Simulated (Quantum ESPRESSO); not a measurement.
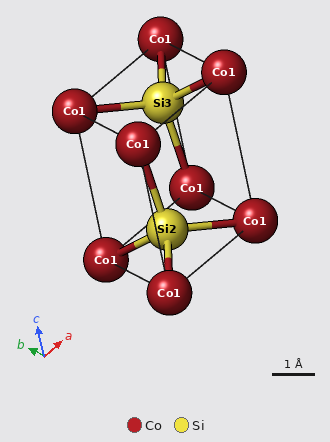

Fig. 1: The starting structure (ball-and-stick view of the cell of the calculation, seen slightly off an axis; atoms are numbered from 1 in the order of the input). Near neighbours in the crystal (not all of them lie inside the picture): Co has 8 Si at 2.28 to 2.30 Å; Si has 4 Co at 2.28 to 2.30 Å.

# Geometry relaxation of CoSi$_{2}$ (part 1 of 2)

System: CoSi$_{2}$ (R-3m, 3 atoms in the cell).
Method: Kohn-Sham DFT of a periodic cell, LDA, GBRV 1.5 LDA, no spin polarisation (Quantum ESPRESSO 7.5).

The structure was built on a prototype by a generator; it need not be a known phase.

**Input file**
```
&CONTROL
  calculation = 'relax'
  prefix = 'pwscf'
  outdir = './tmp'
  pseudo_dir = './pseudo'
  tprnfor = .true.
  disk_io = 'low'
  nstep = 40
  forc_conv_thr = 0.0004
  etot_conv_thr = 1d-05
/
&SYSTEM
  ibrav = 0
  nat = 3
  ntyp = 2
  ecutwfc = 56
  ecutrho = 448
  nbnd = 19
  occupations = 'smearing'
  smearing = 'mp'
  degauss = 0.00734986
/
&ELECTRONS
  conv_thr = 6d-10
  electron_maxstep = 120
  mixing_beta = 0.5
/
&IONS
  ion_dynamics = 'bfgs'
/
ATOMIC_SPECIES
Co    58.9332 co_lda_v1.2.uspp.F.UPF
Si    28.0850 si_lda_v1.uspp.F.UPF
CELL_PARAMETERS angstrom
   2.1746574835    0.0000000000    3.0449198874
  -1.0873287418    1.8833086253    3.0449198874
  -1.0873287418   -1.8833086253    3.0449198874
ATOMIC_POSITIONS crystal
Co     0.0000000000    0.0000000000    0.0000000000
Si     0.2500000000    0.2500000000    0.2500000000
Si     0.7500000000    0.7500000000    0.7500000000
K_POINTS automatic
16 16 16 0 0 0
```

Machine: 1 thread of Intel Xeon @ 2.90GHz (Ice Lake), 128 GiB of memory available, shared host.

Run as:
```bash
OMP_NUM_THREADS=1 pw.x -in pw.in > pw.out
```

**Log**
```
This program is part of the open-source Quantum ESPRESSO suite
     for quantum simulation of materials; please cite
         "P. Giannozzi et al., J. Phys.:Condens. Matter 21 395502 (2009);
         "P. Giannozzi et al., J. Phys.:Condens. Matter 29 465901 (2017);
         "P. Giannozzi et al., J. Chem. Phys. 152 154105 (2020);
          URL
     in publications or presentations arising from this work. More details at

     Message from routine setup:
     using ibrav=0 with symmetry is DISCOURAGED, use correct ibrav instead

     G-vector sticks info
     --------------------
     sticks:   dense  smooth     PW     G-vecs:    dense   smooth      PW
     Sum        1547     769    253                40467    14277    2637

     Using Slab Decomposition

     bravais-lattice index     =            0
     lattice parameter (alat)  =       7.0709  a.u.
     unit-cell volume          =     252.4679 (a.u.)^3
     number of atoms/cell      =            3
     number of atomic types    =            2
     number of electrons       =        25.00
     number of Kohn-Sham states=           19
     kinetic-energy cutoff     =      56.0000  Ry
     charge density cutoff     =     448.0000  Ry
     scf convergence threshold =      6.0E-10
     mixing beta               =       0.5000
     number of iterations used =            8  plain     mixing
     energy convergence thresh.=      1.0E-05
     force convergence thresh. =      4.0E-04
     Exchange-correlation= SLA  PZ   NOGX NOGC
                           (   1   1   0   0   0   0   0)
     nstep                     =           40

     celldm(1)=   7.070877  celldm(2)=   0.000000  celldm(3)=   0.000000
     celldm(4)=   0.000000  celldm(5)=   0.000000  celldm(6)=   0.000000

     crystal axes: (cart. coord. in units of alat)
               a(1) = (   0.581188   0.000000   0.813770 )
               a(2) = (  -0.290594   0.503323   0.813770 )
               a(3) = (  -0.290594  -0.503323   0.813770 )

     reciprocal axes: (cart. coord. in units 2 pi/alat)
               b(1) = (  1.147076 -0.000000  0.409616 )
               b(2) = ( -0.573538  0.993397  0.409616 )
               b(3) = ( -0.573538 -0.993397  0.409616 )

     PseudoPot. # 1 for Co read from file:
     co_lda_v1.2.uspp.F.UPF
     Pseudo is Ultrasoft + core correction, Zval = 17.0
     Generated by new atomic code, or converted to UPF format
     Using radial grid of  863 points,  6 beta functions with:
                l(1) =   0
                l(2) =   0
                l(3) =   1
                l(4) =   1
                l(5) =   2
                l(6) =   2
     Q(r) pseudized with  8 coefficients,  rinner =    1.200   1.200   1.200
                                                       1.200   1.200

     PseudoPot. # 2 for Si read from file:
     si_lda_v1.uspp.F.UPF
     Pseudo is Ultrasoft + core correction, Zval =  4.0
     Generated by new atomic code, or converted to UPF format
     Using radial grid of  899 points,  6 beta functions with:
                l(1) =   0
                l(2) =   0
                l(3) =   1
                l(4) =   1
                l(5) =   2
                l(6) =   2
     Q(r) pseudized with  8 coefficients,  rinner =    0.900   0.900   0.900
                                                       0.900   0.900

     atomic species   valence    mass     pseudopotential
     Co               17.00    58.93320     Co( 1.00)
     Si                4.00    28.08500     Si( 1.00)

     12 Sym. Ops., with inversion, found

   Cartesian axes

     site n.     atom                  positions (alat units)
         1        Co     tau(   1) = (   0.0000000   0.0000000   0.0000000  )
         2        Si     tau(   2) = (  -0.0000000   0.0000000   0.6103271  )
         3        Si     tau(   3) = (  -0.0000000  -0.0000000   1.8309814  )

     number of k points=   417  Methfessel-Paxton smearing, width (Ry)=  0.0073

     Number of k-points >= 100: set verbosity='high' to print them.

     Dense  grid:    40467 G-vectors     FFT dimensions: (  48,  48,  48)

     Smooth grid:    14277 G-vectors     FFT dimensions: (  36,  36,  36)

     Check: negative core charge=   -0.000010

     Initial potential from superposition of free atoms

     starting charge      23.9988, renormalised to      25.0000
     Starting wfcs are   21 randomized atomic wfcs

     Self-consistent Calculation

     iteration #  1     ecut=    56.00 Ry     beta= 0.50
     Davidson diagonalization with overlap
     ethr =  1.00E-02,  avg # of iterations =  4.1

     total energy              =    -308.78396603 Ry
     estimated scf accuracy    <      14.88954526 Ry

     iteration #  2     ecut=    56.00 Ry     beta= 0.50
     Davidson diagonalization with overlap
     ethr =  1.00E-02,  avg # of iterations =  3.0

     total energy              =    -316.88569228 Ry
     estimated scf accuracy    <      31.73932623 Ry

     iteration #  3     ecut=    56.00 Ry     beta= 0.50
     Davidson diagonalization with overlap
     ethr =  1.00E-02,  avg # of iterations =  2.0

     total energy              =    -317.73593489 Ry
     estimated scf accuracy    <       6.10163675 Ry

     iteration #  4     ecut=    56.00 Ry     beta= 0.50
     Davidson diagonalization with overlap
     ethr =  1.00E-02,  avg # of iterations =  1.1

     total energy              =    -317.93493577 Ry
     estimated scf accuracy    <       1.54014047 Ry

     iteration #  5     ecut=    56.00 Ry     beta= 0.50
     Davidson diagonalization with overlap
     ethr =  6.16E-03,  avg # of iterations =  1.0

     total energy              =    -317.50937705 Ry
     estimated scf accuracy    <       1.20075655 Ry

     iteration #  6     ecut=    56.00 Ry     beta= 0.50
     Davidson diagonalization with overlap
     ethr =  4.80E-03,  avg # of iterations =  1.2

     total energy              =    -317.77109524 Ry
     estimated scf accuracy    <       0.34811682 Ry

     iteration #  7     ecut=    56.00 Ry     beta= 0.50
     Davidson diagonalization with overlap
     ethr =  1.39E-03,  avg # of iterations =  1.1

     total energy              =    -317.72966389 Ry
     estimated scf accuracy    <       0.34702497 Ry

     iteration #  8     ecut=    56.00 Ry     beta= 0.50
     Davidson diagonalization with overlap
     ethr =  1.39E-03,  avg # of iterations =  1.0

     total energy              =    -317.73711660 Ry
     estimated scf accuracy    <       0.04974922 Ry

     iteration #  9     ecut=    56.00 Ry     beta= 0.50
     Davidson diagonalization with overlap
     ethr =  1.99E-04,  avg # of iterations =  1.3

     total energy              =    -317.73488701 Ry
     estimated scf accuracy    <       0.01353767 Ry

     iteration # 10     ecut=    56.00 Ry     beta= 0.50
     Davidson diagonalization with overlap
     ethr =  5.42E-05,  avg # of iterations =  1.9

     total energy              =    -317.73692189 Ry
     estimated scf accuracy    <       0.00223427 Ry

     iteration # 11     ecut=    56.00 Ry     beta= 0.50
     Davidson diagonalization with overlap
     ethr =  8.94E-06,  avg # of iterations =  2.5

     total energy              =    -317.73711977 Ry
     estimated scf accuracy    <       0.00003637 Ry

     iteration # 12     ecut=    56.00 Ry     beta= 0.50
     Davidson diagonalization with overlap
     ethr =  1.45E-07,  avg # of iterations =  3.4

     total energy              =    -317.73711887 Ry
     estimated scf accuracy    <       0.00003833 Ry

     iteration # 13     ecut=    56.00 Ry     beta= 0.50
     Davidson diagonalization with overlap
     ethr =  1.45E-07,  avg # of iterations =  1.1

     total energy              =    -317.73712348 Ry
     estimated scf accuracy    <       0.00000077 Ry

     iteration # 14     ecut=    56.00 Ry     beta= 0.50
     Davidson diagonalization with overlap
     ethr =  3.10E-09,  avg # of iterations =  3.8

     total energy              =    -317.73712386 Ry
     estimated scf accuracy    <       0.00000006 Ry

     iteration # 15     ecut=    56.00 Ry     beta= 0.50
     Davidson diagonalization with overlap
     ethr =  2.36E-10,  avg # of iterations =  2.3

     total energy              =    -317.73712387 Ry
     estimated scf accuracy    <          8.0E-09 Ry

     iteration # 16     ecut=    56.00 Ry     beta= 0.50
     Davidson diagonalization with overlap
     ethr =  3.20E-11,  avg # of iterations =  2.1

     total energy              =    -317.73712387 Ry
     estimated scf accuracy    <          4.6E-09 Ry

     iteration # 17     ecut=    56.00 Ry     beta= 0.50
     Davidson diagonalization with overlap
     ethr =  1.86E-11,  avg # of iterations =  1.0

     End of self-consistent calculation

     Number of k-points >= 100: set verbosity='high' to print the bands.

     the Fermi energy is    12.9268 ev

!    total energy              =    -317.73712387 Ry
     estimated scf accuracy    <          5.9E-11 Ry
     smearing contrib. (-TS)   =      -0.00002285 Ry
     internal energy E=F+TS    =    -317.73710102 Ry

     The total energy is F=E-TS. E is the sum of the following terms:
     one-electron contribution =    -235.72558842 Ry
     hartree contribution      =     131.14543875 Ry
     xc contribution           =     -41.25047905 Ry
     ewald contribution        =    -171.90647229 Ry

     convergence has been achieved in  17 iterations

     Forces acting on atoms (cartesian axes, Ry/au):

     atom    1 type  1   force =    -0.00000000    0.00000000   -0.00000000
     atom    2 type  2   force =     0.00000000   -0.00000000    0.00402075
     atom    3 type  2   force =    -0.00000000   -0.00000000   -0.00402075

     Total force =     0.005686     Total SCF correction =     0.000000

     BFGS Geometry Optimization
     Energy error            =      3.2E-05 Ry
     Gradient error          =      4.0E-03 Ry/Bohr

     number of scf cycles    =   1
     number of bfgs steps    =   0

     energy             new  =    -317.7371238717 Ry

     new trust radius        =       0.0040207500 bohr
     new conv_thr            =       0.0000000006 Ry

ATOMIC_POSITIONS (crystal)
Co              -0.0000000000        0.0000000000        0.0000000000
Si               0.2502329223        0.2502329223        0.2502329223
Si               0.7497670777        0.7497670777        0.7497670777

     NEW-OLD atomic charge density approx. for the potential

     Check: negative core charge=   -0.000010

     Self-consistent Calculation

     iteration #  1     ecut=    56.00 Ry     beta= 0.50
     Davidson diagonalization with overlap
     ethr =  1.00E-06,  avg # of iterations =  2.0

     Threshold (ethr) on eigenvalues was too large:
     Diagonalizing with lowered threshold

     Davidson diagonalization with overlap
     ethr =  4.97E-09,  avg # of iterations =  3.9

     total energy              =    -317.73715213 Ry
     estimated scf accuracy    <       0.00000144 Ry

     iteration #  2     ecut=    56.00 Ry     beta= 0.50
     Davidson diagonalization with overlap
     ethr =  5.75E-09,  avg # of iterations =  1.9

     total energy              =    -317.73715232 Ry
     estimated scf accuracy    <       0.00000008 Ry

     iteration #  3     ecut=    56.00 Ry     beta= 0.50
     Davidson diagonalization with overlap
     ethr =  3.34E-10,  avg # of iterations =  2.1

     total energy              =    -317.73715230 Ry
     estimated scf accuracy    <       0.00000033 Ry

     iteration #  4     ecut=    56.00 Ry     beta= 0.50
     Davidson diagonalization with overlap
     ethr =  3.34E-10,  avg # of iterations =  2.0

     total energy              =    -317.73715233 Ry
     estimated scf accuracy    <       0.00000001 Ry

     iteration #  5     ecut=    56.00 Ry     beta= 0.50
     Davidson diagonalization with overlap
     ethr =  5.74E-11,  avg # of iterations =  1.0

     End of self-consistent calculation

     Number of k-points >= 100: set verbosity='high' to print the bands.

     the Fermi energy is    12.9268 ev

!    total energy              =    -317.73715233 Ry
     estimated scf accuracy    <          5.6E-10 Ry
     smearing contrib. (-TS)   =      -0.00002049 Ry
     internal energy E=F+TS    =    -317.73713184 Ry

     The total energy is F=E-TS. E is the sum of the following terms:
     one-electron contribution =    -235.72389285 Ry
     hartree contribution      =     131.14491853 Ry
     xc contribution           =     -41.25048001 Ry
     ewald contribution        =    -171.90767751 Ry

     convergence has been achieved in   5 iterations

     Forces acting on atoms (cartesian axes, Ry/au):

     atom    1 type  1   force =     0.00000000    0.00000000    0.00000000
     atom    2 type  2   force =     0.00000000   -0.00000000    0.00305817
     atom    3 type  2   force =     0.00000000    0.00000000   -0.00305817

     Total force =     0.004325     Total SCF correction =     0.000006
     Energy error            =      2.8E-05 Ry
     Gradient error          =      3.1E-03 Ry/Bohr

     number of scf cycles    =   2
     number of bfgs steps    =   1

     energy             old  =    -317.7371238717 Ry
     energy             new  =    -317.7371523341 Ry

     CASE: energy            _new < energy            _old

     new trust radius        =       0.0044228250 bohr
     new conv_thr            =            1.7E-11 Ry

ATOMIC_POSITIONS (crystal)
Co              -0.0000000000        0.0000000000        0.0000000000
Si               0.2504891368        0.2504891368        0.2504891368
Si               0.7495108632        0.7495108632        0.7495108632

     NEW-OLD atomic charge density approx. for the potential

     Check: negative core charge=   -0.000010

     Self-consistent Calculation

     iteration #  1     ecut=    56.00 Ry     beta= 0.50
     Davidson diagonalization with overlap
     ethr =  1.00E-06,  avg # of iterations =  2.0

     Threshold (ethr) on eigenvalues was too large:
     Diagonalizing with lowered threshold

     Davidson diagonalization with overlap
     ethr =  6.24E-09,  avg # of iterations =  3.8

     total energy              =    -317.73717443 Ry
     estimated scf accuracy    <       0.00000179 Ry

     iteration #  2     ecut=    56.00 Ry     beta= 0.50
     Davidson diagonalization with overlap
     ethr =  7.15E-09,  avg # of iterations =  2.0

     total energy              =    -317.73717430 Ry
     estimated scf accuracy    <       0.00000117 Ry

     iteration #  3     ecut=    56.00 Ry     beta= 0.50
     Davidson diagonalization with overlap
     ethr =  4.68E-09,  avg # of iterations =  2.1

     total energy              =    -317.73717441 Ry
     estimated scf accuracy    <       0.00000349 Ry

     iteration #  4     ecut=    56.00 Ry     beta= 0.50
     Davidson diagonalization with overlap
     ethr =  4.68E-09,  avg # of iterations =  1.7

     total energy              =    -317.73717471 Ry
     estimated scf accuracy    <       0.00000001 Ry
```

Time and hardware: the LDA relaxation behind this (3 atoms in its input) took 16 min (wall time) on one thread of Intel Xeon Platinum 8375C (Ice Lake). The machine was shared with other jobs, which can slow a run.
